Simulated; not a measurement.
# GaH$_{5}$S: nudged elastic band

The run: nudged elastic band of GaH$_{5}$S. Method and program: RKS PBE0-D4/def2-SVP.

It belongs to a series of runs on one base structure; here: band between the two ends. Figures and captions count atoms from 1; the log counts them from 0 in places.

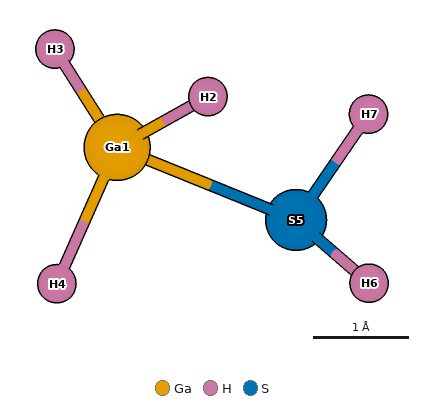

Fig. 1: The input geometry (ball-and-stick view, seen at a tilt; atoms are numbered from 1 in the order of the input). Sticks mark near contacts. Bond lengths as drawn: Ga–H 1.58 Å, Ga–S 2.63 Å and H–S 1.35 Å.

## Results in brief

- outcome: converged
- highest image above the start: 0.640 eV
- highest image above the end: 0.974 eV
- hardware: 2 threads of Arm Neoverse V1, 24 GiB of memory available, shared host
- wall time: 88 s (CPU time 2.8 min)
- peak memory: 0.17 GiB

Whether the highest image is a saddle point, and of what order, was not checked.

## Input file
```yaml
crystal:
  periodic: [false, false, false]
  atoms:
    - { symbol: Ga, position_ang: [-0.0446, 0.093518, -0.013797] }
    - { symbol: H, position_ang: [-0.564102, 0.534758, 1.409851] }
    - { symbol: H, position_ang: [1.486281, 0.257574, -0.348936] }
    - { symbol: H, position_ang: [-1.083614, -0.053632, -1.189617] }
    - { symbol: S, position_ang: [0.09676, -2.481438, 0.485871] }
    - { symbol: H, position_ang: [-1.117884, -2.619787, 1.062517] }
    - { symbol: H, position_ang: [0.727759, -2.395893, 1.677912] }
basis:
  gaussian: { orbitals: def2-SVP }
hamiltonian:
  xc: pbe0
  dispersion: d4
neb:
  order_check: false
  images: 6
  f_tol: 0.03
  max_iterations: 60
  climbing: false
  final_atoms:
    - { symbol: Ga, position_ang: [0.10085198, -0.69940102, -0.35458422] }
    - { symbol: H, position_ang: [0.05079055, 0.37201438, 2.11234756] }
    - { symbol: H, position_ang: [1.48634014, 9.993e-05, -0.51343938] }
    - { symbol: H, position_ang: [-1.30563051, -0.03964758, -0.52315737] }
    - { symbol: S, position_ang: [0.19329268, -2.86898004, 0.05525967] }
    - { symbol: H, position_ang: [-1.14522187, -3.05083258, 0.06992559] }
    - { symbol: H, position_ang: [0.12017703, -0.37815309, 2.23744914] }
  initial_path:
    images:
      - { positions_ang: [[-0.0446, 0.093518, -0.013797], [-0.564102, 0.534758, 1.409851], [1.486281, 0.257574, -0.348936], [-1.083614, -0.053632, -1.189617], [0.09676, -2.481438, 0.485871], [-1.117884, -2.619787, 1.062517], [0.727759, -2.395893, 1.677912]] }
      - { positions_ang: [[-0.01252527, 0.06022419, -0.01894852], [-0.39895638, 0.39617541, 1.54590544], [1.4748851, 0.14669601, -0.47066297], [-1.1360435, -0.03116373, -1.09456403], [0.07202358, -2.46651728, 0.59536788], [-1.01821428, -2.79320208, 0.76535919], [0.51943075, -1.97711252, 1.76134401]] }
      - { positions_ang: [[0.01954946, 0.02693037, -0.02410005], [-0.23381076, 0.25759281, 1.68195987], [1.46348919, 0.03581801, -0.59238995], [-1.188473, -0.00869545, -0.99951106], [0.04728717, -2.45159656, 0.70486476], [-0.91854456, -2.96661716, 0.46820139], [0.3111025, -1.55833203, 1.84477603]] }
      - { positions_ang: [[0.05162419, -0.00636344, -0.02925157], [-0.06866514, 0.11901022, 1.81801431], [1.45209329, -0.07505998, -0.71411692], [-1.24090249, 0.01377282, -0.90445809], [0.02255075, -2.43667583, 0.81436165], [-0.81887485, -3.14003223, 0.17104358], [0.10277425, -1.13955155, 1.92820804]] }
      - { positions_ang: [[0.07240304, -0.11963759, -0.07793546], [0.01917666, 0.09576113, 1.91837096], [1.45210174, -0.11184199, -0.7376174], [-1.27261914, 0.01577059, -0.80924957], [0.03634114, -2.49203898, 0.75284574], [-0.82278026, -3.20161017, 0.02924481], [0.01597682, -0.85130299, 2.00814192]] }
      - { positions_ang: [[0.08188602, -0.31289206, -0.17015171], [0.02971462, 0.18784555, 1.98302983], [1.46351454, -0.07452802, -0.66289139], [-1.28362293, -0.00270213, -0.71388551], [0.08865832, -2.617686, 0.52031705], [-0.9302608, -3.15135098, 0.04280507], [0.05071023, -0.69358635, 2.08457766]] }
      - { positions_ang: [[0.091369, -0.50614654, -0.26236796], [0.04025258, 0.27992996, 2.0476887], [1.47492734, -0.03721404, -0.58816539], [-1.29462672, -0.02117486, -0.61852144], [0.1409755, -2.74333302, 0.28778836], [-1.03774133, -3.10109178, 0.05636533], [0.08544363, -0.53586972, 2.1610134]] }
      - { positions_ang: [[0.10085198, -0.69940102, -0.35458422], [0.05079055, 0.37201438, 2.11234756], [1.48634014, 9.993e-05, -0.51343938], [-1.30563051, -0.03964758, -0.52315737], [0.19329268, -2.86898004, 0.05525967], [-1.14522187, -3.05083258, 0.06992559], [0.12017703, -0.37815309, 2.23744914]] }
```

Run as:
```bash
dft run input.yaml --threads 2 --pin off --max-ram 3072MiB --backend cpu --events-out ev --progress --plain --runs-dir out
```

## What the program printed
```
Engine: dft, aarch64-unknown-linux-gnu
Functional definition: PBE0
  parameter a = 0.25
  parameter kappa = 0.804
  parameter beta = 0.06672455060314922
  exchange = (1 - a)*pbe_x(kappa = kappa, mu = beta*pi^2/3) + a*exact_x
  correlation = pbe_c(beta = beta)
787 factors; integrals over basis functions are off by at most 2.9e-4 eV
mean field evaluation 1: about -63272.7066 eV, gradient 1.9e1 eV
mean field evaluation 2: about -63273.0395 eV, gradient 1.8e1 eV
mean field evaluation 4: about -63273.3709 eV, gradient 2.3e-1 eV
mean field evaluation 8: about -63273.3693 eV, gradient 1.1e-2 eV
mean field -63273.36933218 eV, -2325.2534347273 hartree, gradient 5.6e-5 eV, S^2 0.000000; 0 other end points of the search recorded, 0 dependent functions left out
the calculation of the forces begins
reference -63273.36936020 eV, -2325.2534357571 hartree; 26, 26 occupied and 49, 49 virtual orbitals, 787 factors
789 factors; integrals over basis functions are off by at most 3.6e-4 eV
mean field evaluation 16: about -63273.6956 eV, gradient 2.0e0 eV
mean field -63273.70414609 eV, -2325.2657389119 hartree, gradient 2.6e-5 eV, S^2 0.000000; 0 other end points of the search recorded, 0 dependent functions left out
[... from here on the field's lines of each further geometry are left out, up to the last ...]
NEB iter   1: max|band force component| = 1.263e1 eV/Å  barrier→ = 2.3405 eV  barrier← = 2.6737 eV  Δτ_max = 0.2000 Å  (180 SCF iters)
NEB iter   2: max|band force component| = 4.788e0 eV/Å  barrier→ = 1.1647 eV  barrier← = 1.4979 eV  Δτ_max = 0.2000 Å  (155 SCF iters)
NEB iter   3: max|band force component| = 1.692e0 eV/Å  barrier→ = 0.7133 eV  barrier← = 1.0466 eV  Δτ_max = 0.2000 Å  (156 SCF iters)
NEB iter   4: max|band force component| = 1.090e0 eV/Å  barrier→ = 0.6646 eV  barrier← = 0.9978 eV  Δτ_max = 0.1667 Å  (155 SCF iters)
NEB iter   5: max|band force component| = 5.980e-1 eV/Å  barrier→ = 0.6747 eV  barrier← = 1.0079 eV  Δτ_max = 0.0582 Å  (145 SCF iters)
NEB iter   6: max|band force component| = 2.628e-1 eV/Å  barrier→ = 0.6673 eV  barrier← = 1.0005 eV  Δτ_max = 0.0299 Å  (137 SCF iters)
NEB iter   7: max|band force component| = 5.487e-2 eV/Å  barrier→ = 0.6658 eV  barrier← = 0.9990 eV  Δτ_max = 0.0242 Å  (129 SCF iters)
NEB iter   8: max|band force component| = 3.834e-2 eV/Å  barrier→ = 0.6641 eV  barrier← = 0.9973 eV  Δτ_max = 0.0474 Å  (125 SCF iters)
NEB iter   9: max|band force component| = 5.456e-2 eV/Å  barrier→ = 0.6574 eV  barrier← = 0.9906 eV  Δτ_max = 0.0237 Å  (128 SCF iters)
NEB iter  10: max|band force component| = 4.319e-2 eV/Å  barrier→ = 0.6496 eV  barrier← = 0.9828 eV  Δτ_max = 0.0232 Å  (134 SCF iters)
the calculation of the forces begins
reference -63273.66572923 eV, -2325.2643271183 hartree; 26, 26 occupied and 49, 49 virtual orbitals, 789 factors
789 factors; integrals over basis functions are off by at most 8.6e-4 eV
mean field evaluation 544: about -63272.7241 eV, gradient 2.3e-4 eV
mean field -63272.72405901 eV, -2325.2297213759 hartree, gradient 4.1e-5 eV, S^2 0.000000; 1 other end points of the search recorded, 0 dependent functions left out
the calculation of the forces begins
reference -63272.72408578 eV, -2325.2297223595 hartree; 26, 26 occupied and 49, 49 virtual orbitals, 789 factors
NEB iter  11: max|band force component| = 1.988e-2 eV/Å  barrier→ = 0.6404 eV  barrier← = 0.9736 eV  Δτ_max = 0.0000 Å  (265 SCF iters)
```

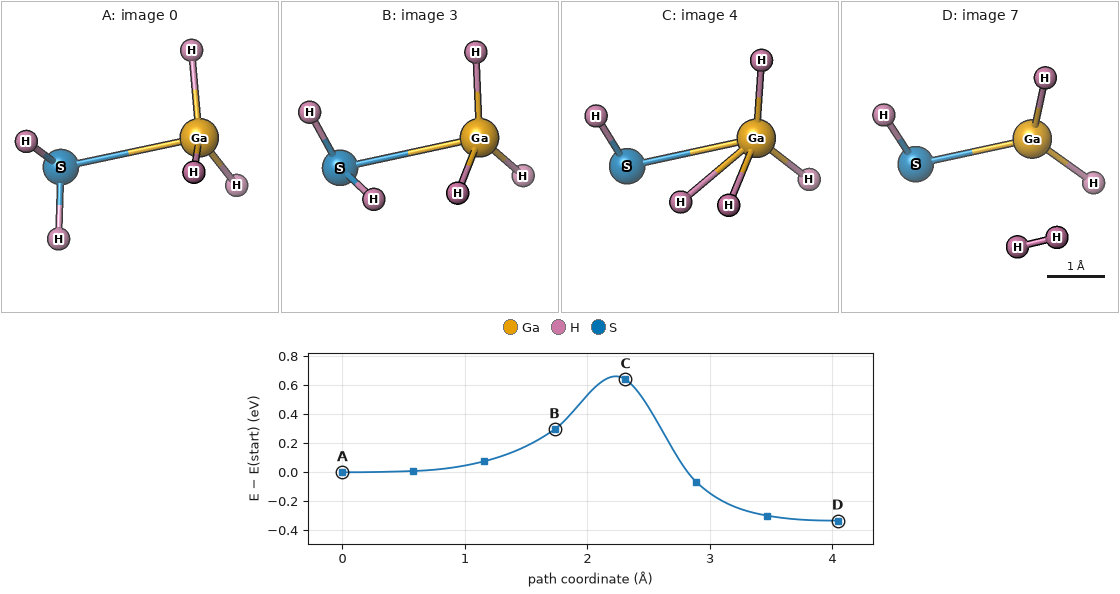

Fig. 2: Images of the last band (counted from 0; ball-and-stick, seen on its broad side) above the energy along the path; the line is a cubic interpolation that uses the forces. The highest image is number 4, 0.640 eV above the start and 0.974 eV above the end; the end lies 0.333 eV below the start. The path is 4.04 Å long. The band converged in 11 iterations.

```
Total energy: -63272.82968324 eV, -2325.2336029947 hartree
Atom 0 at     0.102192    -0.263463    -0.113896 Å, force     0.052606    -0.280094    -0.147217 eV/Å
Atom 1 at    -0.095884    -0.116812     1.636990 Å, force     0.002724    -0.168004     0.117534 eV/Å
Atom 2 at     1.541181     0.229417    -0.439135 Å, force    -0.007216     0.003480     0.079542 eV/Å
Atom 3 at    -1.269586     0.012258    -0.793921 Å, force    -0.030108     0.015922     0.084893 eV/Å
Atom 4 at     0.263655    -2.590357     0.628238 Å, force     0.011334    -0.038847    -0.137174 eV/Å
Atom 5 at    -1.071538    -2.801434     0.620830 Å, force     0.007732     0.001681    -0.025218 eV/Å
Atom 6 at     0.030580    -1.134509     1.544697 Å, force    -0.037072     0.465862     0.027640 eV/Å
Dipole moment:    -0.212585     0.103520     0.045479 e Å
this run last wrote the band of iteration 11 to [file]
```

## The last band as extended XYZ (Å, eV, eV/Å)
```
7
Properties=species:S:1:pos:R:3:forces:R:3 image=0 energy=-63273.47003
Ga   -0.0446    0.0935   -0.0138   -0.0070   0.0039  -0.0056
H    -0.5641    0.5348    1.4099    0.0003  -0.0013   0.0010
H     1.4863    0.2576   -0.3489    0.0006  -0.0038   0.0011
H    -1.0836   -0.0536   -1.1896    0.0017   0.0016   0.0013
S     0.0968   -2.4814    0.4859   -0.0041   0.0001   0.0142
H    -1.1179   -2.6198    1.0625    0.0118   0.0033  -0.0058
H     0.7278   -2.3959    1.6779   -0.0033  -0.0037  -0.0061
7
Properties=species:S:1:pos:R:3:forces:R:3 image=1 energy=-63273.46142
Ga   -0.0053    0.0899   -0.0156   -0.0024   0.0009   0.0006
H    -0.3787    0.5558    1.4456   -0.0092   0.0103  -0.0030
H     1.4744    0.2748   -0.5196    0.0018   0.0022   0.0034
H    -1.1653   -0.1092   -1.0645    0.0051  -0.0022  -0.0068
S     0.2180   -2.4714    0.5733   -0.0051   0.0036  -0.0080
H    -1.0973   -2.7060    0.7726   -0.0057   0.0058   0.0104
H     0.4547   -2.2988    1.8919    0.0155  -0.0206   0.0034
7
Properties=species:S:1:pos:R:3:forces:R:3 image=2 energy=-63273.39474
Ga    0.0483    0.0389   -0.0228   -0.0160   0.0391   0.0104
H    -0.2057    0.4025    1.4973   -0.0159   0.1055  -0.0290
H     1.5026    0.2235   -0.5901   -0.0094  -0.0001  -0.0294
H    -1.2017   -0.0695   -0.9721    0.0162  -0.0036  -0.0325
S     0.2603   -2.5168    0.6654   -0.0034   0.0168  -0.0344
H    -1.0593   -2.8040    0.6257   -0.0067   0.0126  -0.0131
H     0.1561   -1.9395    1.8803    0.0353  -0.1703   0.1280
7
Properties=species:S:1:pos:R:3:forces:R:3 image=3 energy=-63273.17371
Ga    0.0765   -0.0466   -0.0243   -0.0329   0.2489   0.0963
H    -0.1483    0.1510    1.5543   -0.0340   0.2830  -0.0668
H     1.5416    0.2035   -0.5130   -0.0073  -0.0214  -0.0886
H    -1.2247   -0.0385   -0.8954    0.0339  -0.0299  -0.0748
S     0.2574   -2.5797    0.7166   -0.0099  -0.0093   0.0621
H    -1.0708   -2.8119    0.6333   -0.0061  -0.0032  -0.0070
H     0.0689   -1.5426    1.6124    0.0562  -0.4680   0.0787
7
Properties=species:S:1:pos:R:3:forces:R:3 image=4 energy=-63272.82966
Ga    0.1022   -0.2635   -0.1139    0.0526  -0.2801  -0.1472
H    -0.0959   -0.1168    1.6370    0.0027  -0.1680   0.1175
H     1.5412    0.2294   -0.4391   -0.0072   0.0035   0.0795
H    -1.2696    0.0123   -0.7939   -0.0301   0.0159   0.0849
S     0.2637   -2.5904    0.6282    0.0113  -0.0388  -0.1372
H    -1.0715   -2.8014    0.6208    0.0077   0.0017  -0.0252
H     0.0306   -1.1345    1.5447   -0.0371   0.4659   0.0276
7
Properties=species:S:1:pos:R:3:forces:R:3 image=5 energy=-63273.53637
Ga    0.1309   -0.5077   -0.2583    0.0522  -0.3708  -0.2381
H    -0.0801   -0.0590    1.8100   -0.0189   0.1090   0.2436
H     1.5149    0.1990   -0.4213   -0.0393  -0.0360   0.0444
H    -1.2660    0.0479   -0.6886    0.0158  -0.0006   0.0994
S     0.2572   -2.6909    0.3532    0.0167  -0.1509  -0.3613
H    -1.0739   -2.8163    0.5582    0.0262  -0.0320  -0.0788
H     0.0175   -0.8379    1.7306   -0.0526   0.4814   0.2908
7
Properties=species:S:1:pos:R:3:forces:R:3 image=6 energy=-63273.76859
Ga    0.1285   -0.6197   -0.3327    0.0015  -0.0328  -0.0204
H    -0.0348    0.1528    1.9982    0.0026   0.0594   0.0489
H     1.5085    0.0925   -0.4946   -0.0016  -0.0248  -0.0153
H    -1.2750    0.0186   -0.5902   -0.0006  -0.0145   0.0188
S     0.2318   -2.7799    0.1752   -0.0014  -0.0225  -0.0425
H    -1.1014   -2.9187    0.3453   -0.0010  -0.0303  -0.0585
H     0.0430   -0.6105    1.9826    0.0005   0.0655   0.0689
7
Properties=species:S:1:pos:R:3:forces:R:3 image=7 energy=-63273.80325
Ga    0.1009   -0.6994   -0.3546   -0.0106   0.0065   0.0060
H     0.0508    0.3720    2.1123    0.0004  -0.0030   0.0016
H     1.4863    0.0001   -0.5134    0.0051   0.0007  -0.0005
H    -1.3056   -0.0396   -0.5232    0.0032  -0.0026  -0.0051
S     0.1933   -2.8690    0.0553    0.0001  -0.0059  -0.0048
H    -1.1452   -3.0508    0.0699    0.0016   0.0018   0.0043
H     0.1202   -0.3782    2.2374    0.0001   0.0027  -0.0015
```
